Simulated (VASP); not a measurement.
# Vacuum and the quasiparticle gap of a sheet of AlN

How does the G0W0 gap of a single sheet of AlN depend on the vacuum between its repeats?

Method: PBE; plane waves and PAW (Al, N), in the first sound run; inputs show where later runs differ, in VASP 6.6.1.

### 1. Set-up

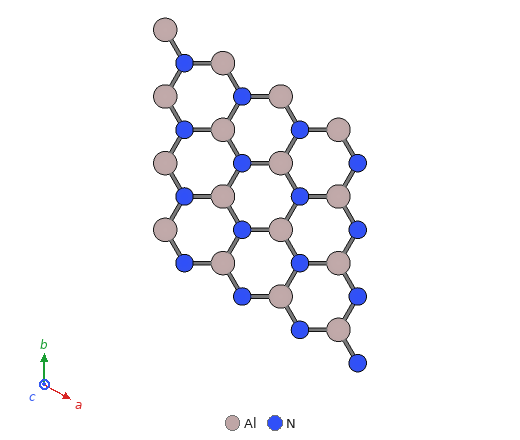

The starting structure, seen from above (aluminium light grey, nitrogen blue). 4×4×1 cells are drawn.

The cell holds 2 atoms: 1 Al and 1 N. Cell: a = 2.919 Å, b = 2.919 Å, c = 8.000 Å, α = 90.0°, β = 90.0°, γ = 120.0°. Vacuum lies along c.

Coordinates:

```xyz
2
Lattice="2.9193 0.0000 0.0000 -1.4596 2.5282 0.0000 0.0000 0.0000 8.0000" Properties=species:S:1:pos:R:3
Al    0.0000    1.6854    3.8000
N     1.4596    0.8427    4.2000
```

### 2. Relaxation

The atoms are relaxed first inside the given cell, which is kept (ISIF = 2), since band edges depend on the positions.

Input file INCAR:

```
SYSTEM = AlN
PREC = Accurate
ENCUT = 520
EDIFF = 1E-06
NELM = 100
ISMEAR = 0
SIGMA = 0.05
LREAL = .FALSE.
ALGO = Normal
GGA = PE
NBANDS = 10
LWAVE = .FALSE.
LCHARG = .FALSE.
KPAR = 8
IBRION = 2
NSW = 60
ISIF = 2
EDIFFG = -0.01
```

Input file POSCAR:

```
AlN
1.0
    2.9192576153      0.0000000000      0.0000000000
   -1.4596288076      2.5281512550      0.0000000000
    0.0000000000      0.0000000000      8.0000000000
Al N
1 1
Direct
    0.3333333333      0.6666666667      0.4750000000
    0.6666666667      0.3333333333      0.5250000000
```

Input file KPOINTS:

```
Automatic mesh
0
Gamma
8 8 1
0 0 0
```

Potentials, in the order of the species: Al and N (PBE family, release 64).

Run with:

```bash
mpirun -np 8 vasp_std
```

The log of the run:

```text
[banner, memory and clock lines left out]
running    8 mpi-ranks, on    1 nodes
 distrk:  each k-point on    1 cores,    8 groups
 distr:  one band on    1 cores,    1 groups

 POSCAR found type information on POSCAR AlN
 POSCAR found :  2 types and       2 ions
|                                                                             |
|           W    W    AA    RRRRR   N    N  II  N    N   GGGG   !!!           |
|           W    W   A  A   R    R  NN   N  II  NN   N  G    G  !!!           |
|           W    W  A    A  R    R  N N  N  II  N N  N  G       !!!           |
|           W WW W  AAAAAA  RRRRR   N  N N  II  N  N N  G  GGG   !            |
|           WW  WW  A    A  R   R   N   NN  II  N   NN  G    G                |
|           W    W  A    A  R    R  N    N  II  N    N   GGGG   !!!           |
|                                                                             |
|     For optimal performance we recommend to set                             |
|       NCORE = 2 up to number-of-cores-per-socket                            |
|     NCORE specifies how many cores store one orbital (NPAR=cpu/NCORE).      |
|     This setting can greatly improve the performance of VASP for DFT.       |
|     The default, NCORE=1 might be grossly inefficient on modern             |
|     multi-core architectures or massively parallel machines. Do your        |
|     Unfortunately you need to use the default for GW and RPA                |
|     calculations (for HF NCORE is supported but not extensively tested      |
|     yet).                                                                   |
|                                                                             |

 LDA part: xc-table for (Slater+PW92), standard interpolation
 POSCAR, INCAR and KPOINTS ok, starting setup
 FFT: planning ... GRIDC
 FFT: planning ... GRID_SOFT
 FFT: planning ... GRID
 WAVECAR not read
 entering main loop
       N       E                     dE             d eps       ncg     rms          rms(c)
DAV:   1     0.343832579816E+02    0.34383E+02   -0.35750E+03   200   0.628E+02
DAV:   2    -0.142654186641E+02   -0.48649E+02   -0.46560E+02   268   0.131E+02
DAV:   3    -0.177091903248E+02   -0.34438E+01   -0.34396E+01   250   0.424E+01
DAV:   4    -0.177353592901E+02   -0.26169E-01   -0.26168E-01   292   0.440E+00
DAV:   5    -0.177355397863E+02   -0.18050E-03   -0.18049E-03   266   0.316E-01    0.108E+01
DAV:   6    -0.133892950501E+02    0.43462E+01   -0.22107E+01   248   0.238E+01    0.393E+00
DAV:   7    -0.132077487623E+02    0.18155E+00   -0.23973E-01   252   0.360E+00    0.245E+00
DAV:   8    -0.130469390083E+02    0.16081E+00   -0.20233E-01   242   0.276E+00    0.338E-01
DAV:   9    -0.130351649300E+02    0.11774E-01   -0.15171E-02   262   0.619E-01    0.339E-01
DAV:  10    -0.130322643083E+02    0.29006E-02   -0.11684E-02   226   0.499E-01    0.266E-01
DAV:  11    -0.130322802339E+02   -0.15926E-04   -0.15443E-03   260   0.200E-01    0.138E-01
DAV:  12    -0.130354502935E+02   -0.31701E-02   -0.10588E-03   208   0.198E-01    0.268E-02
DAV:  13    -0.130355808646E+02   -0.13057E-03   -0.65408E-05   218   0.570E-02    0.180E-02
DAV:  14    -0.130356252285E+02   -0.44364E-04   -0.43398E-05   216   0.321E-02    0.739E-03
DAV:  15    -0.130356271574E+02   -0.19289E-05   -0.99213E-07   236   0.583E-03    0.384E-03
DAV:  16    -0.130356301768E+02   -0.30194E-05   -0.13975E-06   216   0.598E-03    0.153E-03
DAV:  17    -0.130356304594E+02   -0.28257E-06   -0.79611E-08   212   0.143E-03
   1 F= -.13035630E+02 E0= -.13035630E+02  d E =-.130356E+02
 curvature:   0.00 expect dE= 0.000E+00 dE for cont linesearch  0.000E+00
 trial: gam= 0.00000 g(F)=  0.186E+00 g(S)=  0.000E+00 ort = 0.000E+00 (trialstep = 0.100E+01)
 search vector abs. value=  0.186E+00
 bond charge predicted
       N       E                     dE             d eps       ncg     rms          rms(c)
DAV:   1    -0.131930971000E+02   -0.15747E+00   -0.17298E+01   202   0.321E+01    0.813E-01
DAV:   2    -0.131844921863E+02    0.86049E-02   -0.16981E-01   252   0.324E+00    0.436E-01
DAV:   3    -0.131787684562E+02    0.57237E-02   -0.22177E-02   248   0.104E+00    0.163E-01
DAV:   4    -0.131787017358E+02    0.66720E-04   -0.26239E-03   232   0.347E-01    0.720E-02
DAV:   5    -0.131787304677E+02   -0.28732E-04   -0.38613E-04   242   0.132E-01    0.279E-02
DAV:   6    -0.131787705734E+02   -0.40106E-04   -0.47637E-05   220   0.490E-02    0.153E-02
DAV:   7    -0.131788235111E+02   -0.52938E-04   -0.34206E-05   206   0.291E-02    0.820E-03
DAV:   8    -0.131788420198E+02   -0.18509E-04   -0.24403E-06   220   0.980E-03    0.357E-03
DAV:   9    -0.131788493525E+02   -0.73327E-05   -0.16824E-06   228   0.701E-03    0.131E-03
DAV:  10    -0.131788510608E+02   -0.17083E-05   -0.21389E-07   228   0.292E-03    0.982E-04
DAV:  11    -0.131788511876E+02   -0.12681E-06   -0.15038E-08   250   0.859E-04
   2 F= -.13178851E+02 E0= -.13178851E+02  d E =-.143221E+00
[...]
3 F= -.13264664E+02 E0= -.13264664E+02  d E =-.229033E+00
[...]
4 F= -.13275064E+02 E0= -.13275064E+02  d E =-.239434E+00
 curvature:  -1.64 expect dE=-0.297E-03 dE for cont linesearch -0.297E-03
 ZBRENT: extrapolating
 opt :   2.9908  next Energy=   -13.275427 (dE=-0.240E+00)
 bond charge predicted
       N       E                     dE             d eps       ncg     rms          rms(c)
DAV:   1    -0.132757803255E+02   -0.71650E-03   -0.30716E-01   206   0.429E+00    0.776E-02
DAV:   2    -0.132755606369E+02    0.21969E-03   -0.24478E-03   246   0.381E-01    0.543E-02
DAV:   3    -0.132754206269E+02    0.14001E-03   -0.53653E-04   248   0.154E-01    0.172E-02
DAV:   4    -0.132754268485E+02   -0.62216E-05   -0.49081E-05   206   0.497E-02    0.593E-03
DAV:   5    -0.132754319464E+02   -0.50979E-05   -0.31311E-06   214   0.961E-03    0.287E-03
DAV:   6    -0.132754370161E+02   -0.50696E-05   -0.22074E-06   218   0.639E-03    0.146E-03
DAV:   7    -0.132754387730E+02   -0.17569E-05   -0.35694E-07   238   0.259E-03    0.369E-04
DAV:   8    -0.132754388663E+02   -0.93285E-07   -0.18619E-08   212   0.798E-04
   5 F= -.13275439E+02 E0= -.13275439E+02  d E =-.239808E+00
 curvature:  -2.01 expect dE=-0.295E-06 dE for cont linesearch -0.295E-06
 trial: gam= 0.00000 g(F)=  0.147E-06 g(S)=  0.000E+00 ort =-0.165E-03 (trialstep = 0.140E+01)
 search vector abs. value=  0.147E-06
 reached required accuracy - stopping structural energy minimisation
```

The job ended after 21 s (8 MPI ranks of Intel Xeon Platinum 8259CL at 2.50GHz (Skylake/Cascade Lake), shared host; peak memory 1.5 GiB; 2.6 min of CPU time).

Lines that name or quote the potential files are left out of all logs, and their timing lines are given in words.

Parts of OUTCAR (step 2):

```text
ion  position               nearest neighbor table
   1  0.333  0.667  0.475-   2 1.73   2 1.73   2 1.73
   2  0.667  0.333  0.525-   1 1.73   1 1.73   1 1.73

  LATTYP: Found a hexagonal cell.
 ALAT       =     2.9192576153
 C/A-ratio  =     2.7404227561

 Subroutine GETGRP returns: Found  6 space group operations
 (whereof  6 operations were pure point group operations)

The static configuration has the point symmetry C_3v.

 Found     10 irreducible k-points:

   k-points           NKPTS =     10   k-points in BZ     NKDIM =     10   number of bands    NBANDS=     10

   dimension x,y,z NGX =    24 NGY =   24 NGZ =   60
   dimension x,y,z NGXF=    48 NGYF=   48 NGZF=  120

   ENCUT  =  520.0 eV  38.22 Ry    6.18 a.u.   5.43  5.43 14.87*2*pi/ulx,y,z

   NELECT =       8.0000    total number of electrons

 k-points in reciprocal lattice and weights: Automatic mesh
   0.00000000  0.00000000  0.00000000       0.016
   0.12500000 -0.00000000  0.00000000       0.094
   0.25000000 -0.00000000  0.00000000       0.094
   0.37500000 -0.00000000  0.00000000       0.094
   0.50000000 -0.00000000  0.00000000       0.047
   0.12500000  0.12500000  0.00000000       0.094
   0.25000000  0.12500000  0.00000000       0.188
   0.37500000  0.12500000  0.00000000       0.188
   0.25000000  0.25000000  0.00000000       0.094
   0.37500000  0.25000000  0.00000000       0.094

 average (electrostatic) potential at core
       1 -78.3067       2 -66.8887

 E-fermi :  -1.2793

 k-point     1 :       0.0000    0.0000    0.0000
  band No.  band energies     occupation
      1     -15.7185      2.00000
      2      -4.1753      2.00000
      3      -1.9272      2.00000
      4      -1.9272      2.00000
      5       1.6310      0.00000
      6       4.8405      0.00000
      7       5.2888      0.00000
      8      10.2704      0.00000
      9      10.8492      0.00000
    ...

 k-point     2 :       0.1250   -0.0000    0.0000
  band No.  band energies     occupation
      1     -15.5077      2.00000
      2      -3.9286      2.00000
      3      -2.7357      2.00000
      4      -2.0451      2.00000
      5       2.0977      0.00000
      6       5.0088      0.00000
      7       5.7738      0.00000
      8      10.3376      0.00000
      9      10.5770      0.00000
    ...

 k-point     3 :       0.2500   -0.0000    0.0000
  band No.  band energies     occupation
      1     -14.9369      2.00000
      2      -4.3744      2.00000
      3      -3.2414      2.00000
      4      -2.3112      2.00000
      5       3.2330      0.00000
      6       5.2836      0.00000
      7       6.8591      0.00000
      8       9.3201      0.00000
      9       9.8285      0.00000
    ...

  Total        9.1423837      9.1423837      0.0248442      0.0000000      0.0000000      0.0000000
  in kB      248.0873187    248.0873186      0.6741706      0.0000000      0.0000000      0.0000000
  external PRESSURE =     165.6162693 kB  Pullay stress =       0.0000000 kB

  energy-cutoff  :      520.00
  volume of cell :       59.04
      direct lattice vectors                 reciprocal lattice vectors
     2.919257615  0.000000000  0.000000000     0.342552845  0.197772977  0.000000000
    -1.459628808  2.528151255  0.000000000     0.000000000  0.395545954  0.000000000
     0.000000000  0.000000000  8.000000000     0.000000000  0.000000000  0.125000000

 POSITION                                       TOTAL-FORCE (eV/Angst)
 -----------------------------------------------------------------------------------
     -0.00000      1.68543      4.00025         0.000000     -0.000000     -0.001235
      1.45963      0.84272      3.99975        -0.000000      0.000000      0.001235
 -----------------------------------------------------------------------------------
    total drift:                               -0.000000      0.000000      0.000025

  FREE ENERGIE OF THE ION-ELECTRON SYSTEM (eV)
  ---------------------------------------------------
  free  energy   TOTEN  =       -13.2754388663 eV

  energy  without entropy=      -13.2754388663  energy(sigma->0) =      -13.27543887

 reached required accuracy - stopping structural energy minimisation

[... 3 further parts left out ...]
```

The run keeps the 6 symmetry operations of its start, so it cannot find a distortion of lower symmetry.

Step by step:

| step | energy less that of the first step (eV) | largest force (eV/Å) |
| --- | --- | --- |
| 1 | 0.0000 | 1.3879 |
| 2 | -0.1432 | 0.7840 |
| 3 | -0.2290 | 0.2361 |
| 4 | -0.2394 | 0.0433 |
| 5 | -0.2398 | 0.0012 |

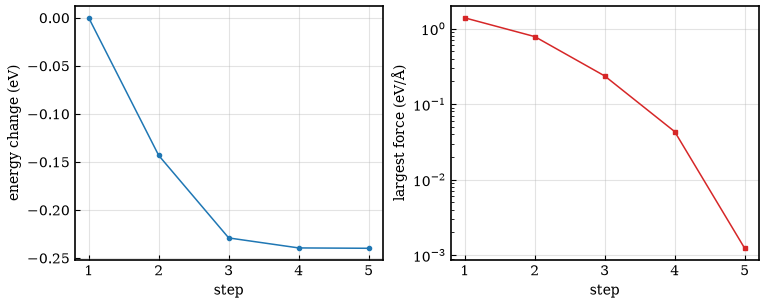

Energy and largest force along the relaxation.

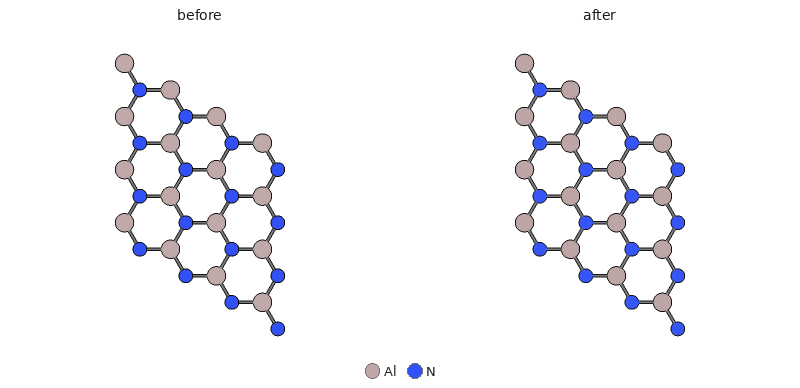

Before and after, at one scale.

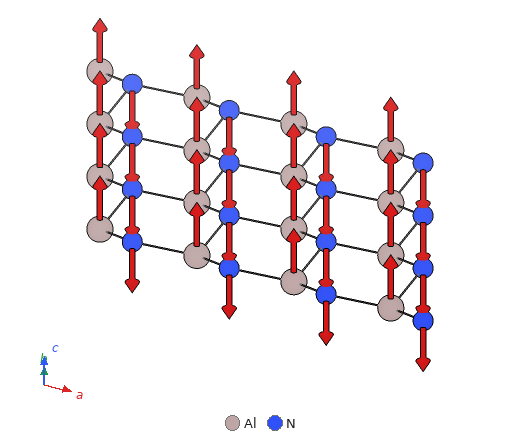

Displacements in the relaxation, exaggerated; the longest in the cell stands for 0.20 Å. 4×4×1 cells are drawn.

The atoms that moved most (Å):

| atom | dx | dy | dz | length |
| --- | --- | --- | --- | --- |
| Al1 | 0.000 | 0.000 | 0.200 | 0.200 |
| N2 | 0.000 | 0.000 | -0.200 | 0.200 |

The relaxed structure:

```xyz
2
Lattice="2.9193 0.0000 0.0000 -1.4596 2.5282 0.0000 0.0000 0.0000 8.0000" Properties=species:S:1:pos:R:3
Al    0.0000    1.6854    4.0002
N     1.4596    0.8427    3.9998
```

Numbers from this step:

```
free energy (TOTEN) : -13.28 eV
Fermi energy        : -1.279 eV
```

At PBE, with these data sets, the largest force is down to 0.0012 eV/Å. The lattice constant was typed and isn't relaxed: the sheet is compressed, by 19.8 N/m.

(Part 1 of 5 ends here.)

[Lines on the potential files, build, host, timing and source positions are cut from VASP's logs without a mark.]

[Logs are printed without paths, hosts, clocks, repeated set-up lines and the standing remarks that a program may print on its own settings, such as how far it seeks lower states.]

[Hosts, paths, dates, database ids (printed as entryN), source tags and the programs' standing remarks are cut or masked in the printed files.]

[Pressures printed for these runs are not shown converged in the cutoff: they can be off by several GPa and have the wrong sign.]

[In band tables of VASP the shares of atoms and orbitals are scaled to a sum of 1 inside the atoms' spheres.]
